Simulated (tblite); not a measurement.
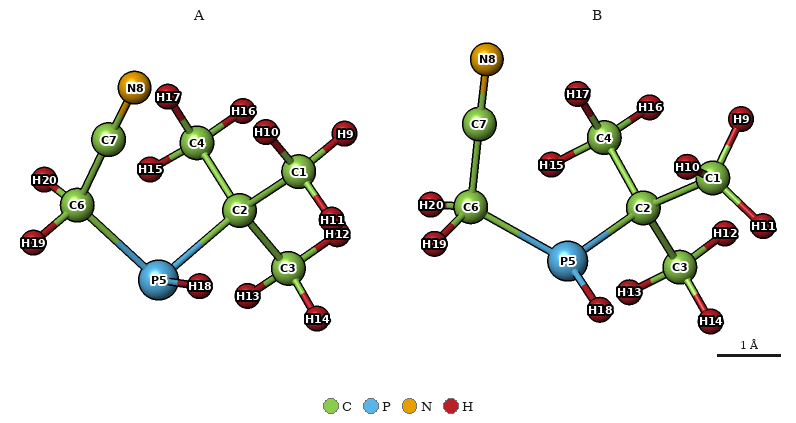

Two geometries of C₆H₁₂NP, drawn at one scale. One is the start of a relaxation, the other its converged end. Style: ball-and-stick. Shown at a tilt.

These are results of GFN2-xTB geometry optimisation, gas phase in tblite, not measurements. 

> Which one is relaxed?

Structure A is the relaxed one. The atom that moves furthest after the best rigid fit is N8 (0.98 Å). By element the largest moves are N 0.98 Å, H 0.74 Å, C 0.57 Å, P 0.45 Å. Near-neighbour distances that change, for instance: C2–P5 1.819 → 1.899 Å, P5–C6 1.817 → 1.884 Å, C1–H11 1.126 → 1.089 Å, C2–C3 1.500 → 1.533 Å. Among the angles between lasting bonds that change: C2–P5–H18 116.8° → 95.5°, C6–P5–H18 115.9° → 94.6°, C2–P5–C6 116.8° → 104.0°. Groups turn about C1–C2 by about 30°. Over 98 geometry steps the energy falls by 169.5 kJ/mol. The run took 0.59 s on 1 thread of Arm Neoverse V2, on a shared host.
